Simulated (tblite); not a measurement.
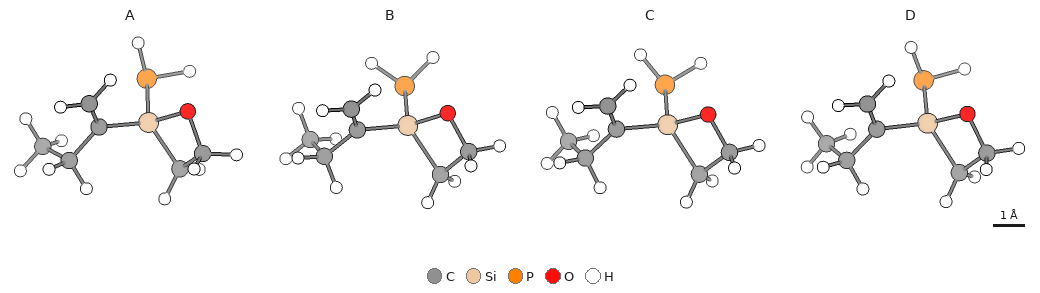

4 geometries from one relaxation of C6H13OPSi, in shuffled order. A ball-and-stick model, seen at a tilt.

Level of theory: tblite, GFN2-xTB geometry optimisation, gas phase. 

Q: Put them in the order of the run, from the start to the converged end.

A: A, D, C, B. They are steps 0, 37, 72, 116, at +10.6 kcal/mol, +1.24 kcal/mol, +0.46 kcal/mol relative to the last. An H atom moves most after the best rigid fit: 1.17 Å. By element the largest moves are H 1.17 Å, C 0.38 Å, P 0.29 Å, Si 0.12 Å, O 0.07 Å. Near-neighbour distances that change, for instance: C–Si 1.829 → 1.915 Å, P–Si 2.176 → 2.257 Å, C–Si 1.847 → 1.896 Å, C–C 1.535 → 1.502 Å. Among the angles between lasting bonds that change: Si–P–H 97.9° → 93.9°, C–C–O 97.7° → 101.2°, Si–O–C 93.3° → 96.3°. Among other motions, torsion angles change about P–Si by about 40°. Over 116 geometry steps the energy falls by 10.6 kcal/mol.

The GFN2-xTB geometry optimisation behind this (22 atoms in its input) took 2.2 s of wall time on one thread of Intel Xeon Platinum 8259CL, with a peak memory of 0.18 GiB. The host was shared, so the time is rough.
